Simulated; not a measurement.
Bi₂B₃: geometry relaxation

- system: Bi₂B₃, multiplicity 2
- method: UKS PBE0-D4/def2-TZVPP

Figures and captions count atoms from 1; the log counts them from 0 in places.

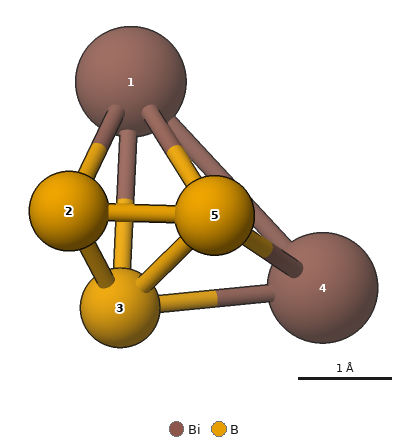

*The starting structure (ball-and-stick view, seen at a tilt; atoms are numbered from 1 in the order of the input). Sticks mark near contacts.*

Bond lengths as drawn: Bi–Bi 3.04 Å, B–B 1.57 to 1.76 Å and B–Bi 2.36 to 2.63 Å.

Input:
```yaml
crystal:
  periodic: [false, false, false]
  atoms:
    - { symbol: Bi, position_ang: [-0.31285361, 1.38826728, -0.3253828] }
    - { symbol: B, position_ang: [-2.4834339, 0.19068793, 0.18470055] }
    - { symbol: B, position_ang: [-1.61701301, -0.87873158, -0.57703937] }
    - { symbol: Bi, position_ang: [0.51115409, -1.48621705, 0.23682686] }
    - { symbol: B, position_ang: [-1.42923357, -0.49014659, 1.13336477] }
magnetization:
  spin_polarized: true
  initial_magnetization: 1
basis:
  gaussian: { orbitals: def2-TZVPP }
hamiltonian:
  xc: pbe0
  dispersion: d4
relax:
  f_tol: 0.002
  max_steps: 150
```

Machine: 4 threads of Arm Neoverse N1, 98 GiB of memory available, shared host.

Run as:
```bash
dft run input.yaml --threads 4 --pin off --max-ram 10240MiB --backend cpu --events-out ev --progress --plain --runs-dir out
```

What the program printed:
```
The last accepted step is kept in [file] (removed where the run ends without a failure and the disk answers)
Engine: dft, aarch64-unknown-linux-gnu
Functional definition: PBE0
  parameter a = 0.25
  parameter kappa = 0.804
  parameter beta = 0.06672455060314922
  exchange = (1 - a)*pbe_x(kappa = kappa, mu = beta*pi^2/3) + a*exact_x
  correlation = pbe_c(beta = beta)
1317 factors; their error is unknown
mean field evaluation 1: about -13678.7500 eV, gradient 6.1e1 eV
mean field evaluation 2: about -13444.1410 eV, gradient 1.7e2 eV
mean field evaluation 4: about -13696.4696 eV, gradient 2.6e1 eV
mean field evaluation 8: about -13703.5704 eV, gradient 5.7e0 eV
mean field evaluation 16: about -13704.3468 eV, gradient 7.2e-2 eV
mean field evaluation 32: about -13704.1725 eV, gradient 7.6e-1 eV
mean field evaluation 64: about -13704.3473 eV, gradient 3.2e-1 eV
mean field evaluation 96: about -13703.5685 eV, gradient 6.9e-2 eV
mean field -13704.48949534 eV, -503.6306997171 hartree, gradient 7.0e-5 eV, S^2 1.300765; 6 other end points of the search recorded, 0 dependent functions left out
the calculation of the forces begins
reference -13704.48952298 eV, -503.6307007330 hartree; 31, 30 occupied and 162, 163 virtual orbitals, 1317 factors
relax step   1: F+E_penalty+E_count = -13704.70388393 eV  Δ(F+E_penalty+E_count) = +0.000e0 eV  max|allowed force component| = 7.245e-1 eV/Å  Δτ_max = 0.0000 Å  (306 SCF iters, accepted)
these checks for a lower state are left out or cut short: starts, cluster_reference, orbital_swaps, neighbouring_geometries, increment
1317 factors; their error is unknown
mean field -13704.07530137 eV, -503.6154783694 hartree, gradient 4.6e-5 eV, S^2 1.316316; 1 other end points of the search recorded, 0 dependent functions left out
the calculation of the forces begins
reference -13704.07532886 eV, -503.6154793798 hartree; 31, 30 occupied and 162, 163 virtual orbitals, 1317 factors
relax step   2: F+E_penalty+E_count = -13704.28878747 eV  Δ(F+E_penalty+E_count) = +4.151e-1 eV  max|allowed force component| = 3.349e0 eV/Å  Δτ_max = 0.1946 Å  (131 SCF iters, rejected (line search))
these checks for a lower state are left out or cut short: starts, cluster_reference, orbital_swaps, neighbouring_geometries, increment
1317 factors; their error is unknown
mean field evaluation 128: about -13704.3443 eV, gradient 2.7e-1 eV
mean field -13704.51368500 eV, -503.6315886707 hartree, gradient 4.2e-5 eV, S^2 1.292471; 1 other end points of the search recorded, 0 dependent functions left out
the calculation of the forces begins
reference -13704.51371258 eV, -503.6315896841 hartree; 31, 30 occupied and 162, 163 virtual orbitals, 1317 factors
relax step   3: F+E_penalty+E_count = -13704.72712944 eV  Δ(F+E_penalty+E_count) = -2.325e-2 eV  max|allowed force component| = 4.304e-1 eV/Å  Δτ_max = 0.0680 Å  (125 SCF iters, accepted)
these checks for a lower state are left out or cut short: starts, cluster_reference, orbital_swaps, neighbouring_geometries, increment
1317 factors; their error is unknown
mean field -13704.51017258 eV, -503.6314595916 hartree, gradient 2.0e-5 eV, S^2 1.291497; 1 other end points of the search recorded, 0 dependent functions left out
the calculation of the forces begins
reference -13704.51020012 eV, -503.6314606039 hartree; 31, 30 occupied and 162, 163 virtual orbitals, 1317 factors
relax step   4: F+E_penalty+E_count = -13704.72306505 eV  Δ(F+E_penalty+E_count) = +4.064e-3 eV  max|allowed force component| = 3.920e-1 eV/Å  Δτ_max = 0.0262 Å  (123 SCF iters, rejected (line search))
these checks for a lower state are left out or cut short: starts, cluster_reference, orbital_swaps, neighbouring_geometries, increment
1317 factors; their error is unknown
mean field evaluation 160: about -13704.3611 eV, gradient 1.8e-3 eV
mean field -13704.52255178 eV, -503.6319145189 hartree, gradient 1.2e-5 eV, S^2 1.278515; 1 other end points of the search recorded, 0 dependent functions left out
the calculation of the forces begins
reference -13704.52257934 eV, -503.6319155318 hartree; 31, 30 occupied and 162, 163 virtual orbitals, 1317 factors
relax step   5: F+E_penalty+E_count = -13704.73601206 eV  Δ(F+E_penalty+E_count) = -8.883e-3 eV  max|allowed force component| = 2.457e-1 eV/Å  Δτ_max = 0.0128 Å  (130 SCF iters, accepted)
these checks for a lower state are left out or cut short: starts, cluster_reference, orbital_swaps, neighbouring_geometries, increment
1317 factors; their error is unknown
mean field -13704.52834719 eV, -503.6321274964 hartree, gradient 1.4e-5 eV, S^2 1.275584; 1 other end points of the search recorded, 0 dependent functions left out
the calculation of the forces begins
reference -13704.52837475 eV, -503.6321285091 hartree; 31, 30 occupied and 162, 163 virtual orbitals, 1317 factors
relax step   6: F+E_penalty+E_count = -13704.74173724 eV  Δ(F+E_penalty+E_count) = -5.725e-3 eV  max|allowed force component| = 3.341e-2 eV/Å  Δτ_max = 0.0257 Å  (113 SCF iters, accepted)
these checks for a lower state are left out or cut short: starts, cluster_reference, orbital_swaps, neighbouring_geometries, increment
1317 factors; their error is unknown
mean field -13704.52860125 eV, -503.6321368329 hartree, gradient 2.3e-5 eV, S^2 1.273608; 1 other end points of the search recorded, 0 dependent functions left out
the calculation of the forces begins
reference -13704.52862881 eV, -503.6321378457 hartree; 31, 30 occupied and 162, 163 virtual orbitals, 1317 factors
relax step   7: F+E_penalty+E_count = -13704.74208916 eV  Δ(F+E_penalty+E_count) = -3.519e-4 eV  max|allowed force component| = 2.420e-2 eV/Å  Δτ_max = 0.0082 Å  (129 SCF iters, accepted)
these checks for a lower state are left out or cut short: starts, cluster_reference, orbital_swaps, neighbouring_geometries, increment
1317 factors; their error is unknown
mean field evaluation 192: about -13704.3890 eV, gradient 4.1e-4 eV
mean field -13704.52856898 eV, -503.6321356469 hartree, gradient 2.7e-5 eV, S^2 1.275456; 1 other end points of the search recorded, 0 dependent functions left out
the calculation of the forces begins
reference -13704.52859655 eV, -503.6321366599 hartree; 31, 30 occupied and 162, 163 virtual orbitals, 1317 factors
relax step   8: F+E_penalty+E_count = -13704.74213858 eV  Δ(F+E_penalty+E_count) = -4.942e-5 eV  max|allowed force component| = 1.054e-2 eV/Å  Δτ_max = 0.0025 Å  (127 SCF iters, accepted)
these checks for a lower state are left out or cut short: starts, cluster_reference, orbital_swaps, neighbouring_geometries, increment
1317 factors; their error is unknown
mean field -13704.52860275 eV, -503.6321368881 hartree, gradient 1.4e-5 eV, S^2 1.275375; 1 other end points of the search recorded, 0 dependent functions left out
the calculation of the forces begins
reference -13704.52863032 eV, -503.6321379011 hartree; 31, 30 occupied and 162, 163 virtual orbitals, 1317 factors
relax step   9: F+E_penalty+E_count = -13704.74215374 eV  Δ(F+E_penalty+E_count) = -1.516e-5 eV  max|allowed force component| = 7.102e-4 eV/Å  Δτ_max = 0.0012 Å  (133 SCF iters, accepted)
1317 factors; their error is unknown
mean field evaluation 224: about -13704.5286 eV, gradient 1.4e-5 eV
mean field evaluation 256: about -13685.2002 eV, gradient 5.6e1 eV
mean field evaluation 288: about -13704.3663 eV, gradient 3.7e-1 eV
mean field evaluation 320: about -13703.5580 eV, gradient 6.3e-5 eV
```

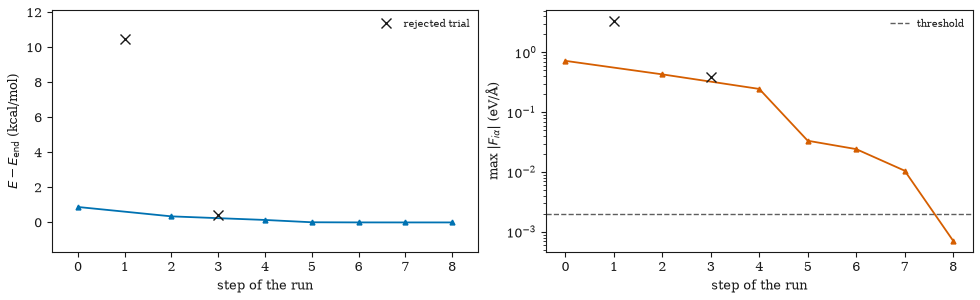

*Progress of the relaxation, step by step (the first geometry is step 0 here and step 1 in the log).*

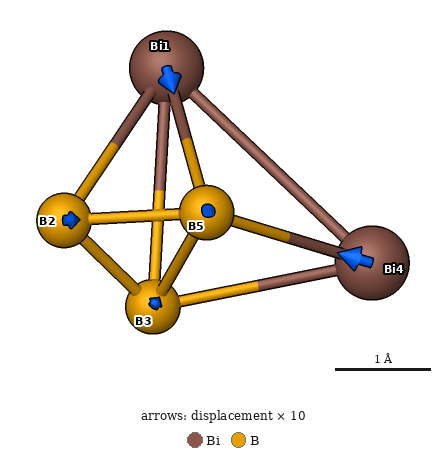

*The starting structure with the displacements as blue arrows, magnified 10 times (ball-and-stick view, seen at a tilt). The two geometries are laid on each other by the best rigid fit.*

Over 8 geometry steps the energy falls by 0.88 kcal/mol. The largest force component goes from 0.72 to 0.00071 eV/Å. The line search rejected the trial steps at points 1, 3 (counted from 0) and went back. The atom that moves furthest after the best rigid fit is Bi4 (0.040 Å). Largest moves by element: Bi 0.040 Å, B 0.020 Å. Among the contacts that change: Bi1–Bi4 3.043 → 2.981 Å, B3–Bi4 2.358 → 2.313 Å, Bi1–B3 2.627 → 2.584 Å, Bi1–B2 2.531 → 2.492 Å. (Atoms are counted from 1 in the order of the input.)

```
mean field -13704.52860275 eV, -503.6321368881 hartree, gradient 1.4e-5 eV, S^2 1.275375; 8 other end points of the search recorded, 0 dependent functions left out
the calculation of the forces begins
reference -13704.52863032 eV, -503.6321379011 hartree; 31, 30 occupied and 162, 163 virtual orbitals, 1317 factors
Total energy: -13704.74218131 eV, -503.6399857552 hartree
Atom 0 at    -0.323357     1.356826    -0.317162 Å, force    -0.000446    -0.000526     0.000167 eV/Å
Atom 1 at    -2.464836     0.184832     0.184075 Å, force    -0.000157     0.000295    -0.000041 eV/Å
Atom 2 at    -1.605049    -0.871749    -0.575189 Å, force     0.000609    -0.000075    -0.000461 eV/Å
Atom 3 at     0.480145    -1.460703     0.234510 Å, force    -0.000710     0.000211     0.000040 eV/Å
Atom 4 at    -1.418283    -0.485346     1.126237 Å, force     0.000704     0.000094     0.000294 eV/Å
Dipole moment:     0.647690     0.094903    -0.092652 e Å
```

Trajectory as extended XYZ (Å, eV, eV/Å), 9 frames, from step=1 to step=9:
```
5
Properties=species:S:1:pos:R:3:forces:R:3 step=1 energy=-13704.70388
Bi   -0.3129    1.3883   -0.3254   -0.1268  -0.5302   0.1340
B    -2.4834    0.1907    0.1847    0.4274  -0.2152   0.0030
B    -1.6170   -0.8787   -0.5770    0.2494   0.1724   0.2919
Bi    0.5112   -1.4862    0.2368   -0.7245   0.5539  -0.0459
B    -1.4292   -0.4901    1.1334    0.1745   0.0191  -0.3830
5
Properties=species:S:1:pos:R:3:forces:R:3 step=2 energy=-13704.28879 accepted=F
Bi   -0.2672    1.2028   -0.2884   -0.4235   3.3495  -0.7141
B    -2.4779    0.1920    0.1839   -0.0300  -0.3312   0.0790
B    -1.6203   -0.8748   -0.5766   -0.6730   0.0805  -0.0980
Bi    0.4667   -1.3094    0.2016    1.7682  -3.2454   0.5430
B    -1.4327   -0.4868    1.1320   -0.6417   0.1466   0.1901
5
Properties=species:S:1:pos:R:3:forces:R:3 step=3 energy=-13704.72713
Bi   -0.3016    1.3226   -0.3118   -0.0831   0.4304  -0.0886
B    -2.4790    0.1842    0.1858    0.1369  -0.1461   0.0185
B    -1.6123   -0.8718   -0.5774   -0.0815   0.0772   0.0761
Bi    0.4865   -1.4271    0.2262    0.1271  -0.4028   0.0776
B    -1.4249   -0.4841    1.1297   -0.0993   0.0413  -0.0836
5
Properties=species:S:1:pos:R:3:forces:R:3 step=4 energy=-13704.72307 accepted=F
Bi   -0.3097    1.3322   -0.3131   -0.0444   0.3058  -0.0646
B    -2.4807    0.2004    0.1823    0.2284  -0.2552   0.0331
B    -1.6087   -0.8743   -0.5515   -0.1782   0.0296  -0.3920
Bi    0.4945   -1.4368    0.2275    0.0889  -0.2828   0.0545
B    -1.4266   -0.4976    1.1073   -0.0948   0.2026   0.3690
5
Properties=species:S:1:pos:R:3:forces:R:3 step=5 energy=-13704.73601
Bi   -0.3050    1.3347   -0.3142   -0.0699   0.2457  -0.0481
B    -2.4759    0.1817    0.1860    0.0333  -0.0314   0.0036
B    -1.6125   -0.8707   -0.5756    0.0158   0.0113   0.0264
Bi    0.4875   -1.4380    0.2285    0.0114  -0.2238   0.0496
B    -1.4255   -0.4839    1.1277    0.0094  -0.0018  -0.0315
5
Properties=species:S:1:pos:R:3:forces:R:3 step=6 energy=-13704.74174
Bi   -0.3209    1.3532   -0.3166    0.0060   0.0253  -0.0064
B    -2.4725    0.1794    0.1862    0.0249   0.0165  -0.0068
B    -1.6033   -0.8664   -0.5762   -0.0002  -0.0334   0.0010
Bi    0.4819   -1.4623    0.2347   -0.0322   0.0224  -0.0016
B    -1.4166   -0.4802    1.1244    0.0016  -0.0308   0.0137
5
Properties=species:S:1:pos:R:3:forces:R:3 step=7 energy=-13704.74209
Bi   -0.3235    1.3553   -0.3168    0.0095   0.0145  -0.0043
B    -2.4659    0.1840    0.1844   -0.0176   0.0166  -0.0019
B    -1.6050   -0.8702   -0.5751    0.0147  -0.0239  -0.0098
Bi    0.4813   -1.4612    0.2345   -0.0242   0.0109   0.0002
B    -1.4183   -0.4840    1.1255    0.0177  -0.0182   0.0158
5
Properties=species:S:1:pos:R:3:forces:R:3 step=8 energy=-13704.74214
Bi   -0.3225    1.3575   -0.3174   -0.0092  -0.0105   0.0034
B    -2.4652    0.1843    0.1842    0.0070   0.0008  -0.0008
B    -1.6050   -0.8720   -0.5752   -0.0041   0.0068  -0.0010
Bi    0.4796   -1.4604    0.2345    0.0105  -0.0040  -0.0002
B    -1.4183   -0.4856    1.1263   -0.0042   0.0069  -0.0013
5
Properties=species:S:1:pos:R:3:forces:R:3 step=9 energy=-13704.74215
Bi   -0.3234    1.3568   -0.3172   -0.0004  -0.0005   0.0002
B    -2.4648    0.1848    0.1841   -0.0002   0.0003   0.0000
B    -1.6050   -0.8717   -0.5752    0.0006  -0.0001  -0.0005
Bi    0.4801   -1.4607    0.2345   -0.0007   0.0002   0.0000
B    -1.4183   -0.4853    1.1262    0.0007   0.0001   0.0003
```

Summary:

| quantity | value |
| --- | --- |
| outcome | converged |
| total energy | −13704.7422 eV |
| mean-field energy | −13704.5286 eV |
| ⟨S²⟩ | 1.275 |
| SCF solution under orbital rotations | stable |
| largest force (length of the vector) at the end | 0.001 eV/Å |
| wall time | 5.4 min (CPU time 21 min) |
| peak memory | 1 GiB |

Notes:

⟨S²⟩ is 1.28 against 0.75 for a pure state: the solution is spin-contaminated.
